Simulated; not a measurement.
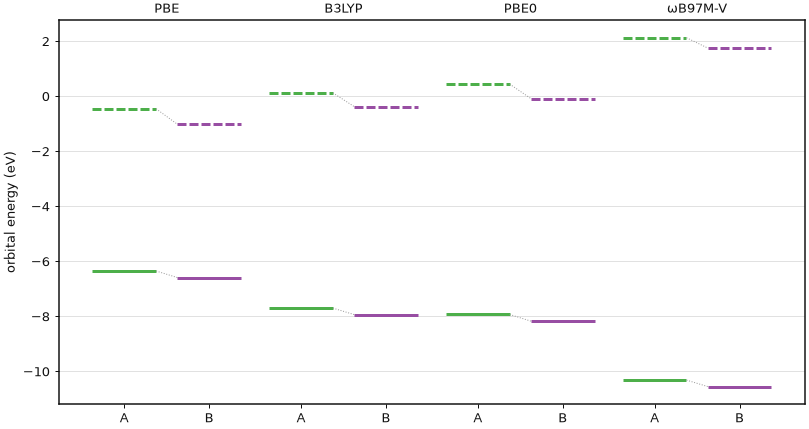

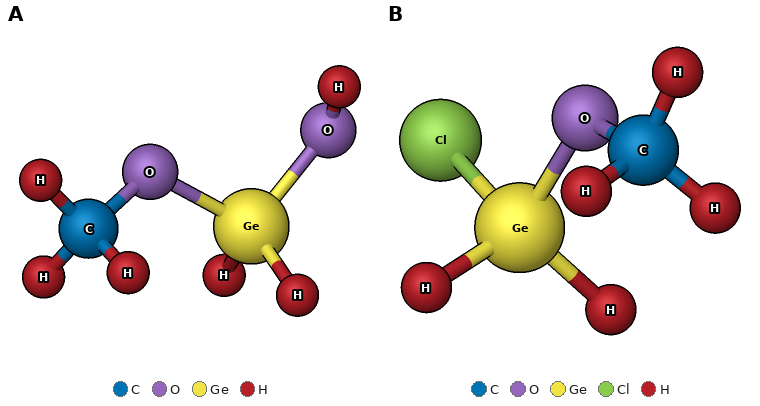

One change: A, CH₆GeO₂ (SMILES C[O][GeH2][OH]), becomes B, CH₅ClGeO (SMILES C[O][GeH2][Cl]). OH on Ge is replaced by Cl. HOMO (solid) and LUMO (dashed) computed in def2-TZVPP at PBE0-D4/def2-TZVP geometries, both minima by their frequencies, gas phase. Empty levels above zero depend strongly on the basis.

### What does the change do to HOMO and LUMO?

PBE: the HOMO falls by 0.24 eV, the LUMO falls by 0.56 eV, and the separation goes from 5.90 to 5.57 eV. B3LYP: the HOMO falls by 0.23 eV, the LUMO falls by 0.50 eV, and the separation goes from 7.82 to 7.56 eV. PBE0: the HOMO falls by 0.24 eV, the LUMO falls by 0.53 eV, and the separation goes from 8.37 to 8.09 eV. ωB97M-V: the HOMO falls by 0.23 eV, the LUMO falls by 0.37 eV, and the separation goes from 12.44 to 12.30 eV.

### Do the functionals agree on the effect?

They agree on the direction for both levels; the HOMO shift lies between −0.24 and −0.23 eV and the LUMO shift between −0.56 and −0.37 eV, while the separations themselves differ by up to 6.7 eV between functionals.

Caveats: one conformer of each flexible molecule.
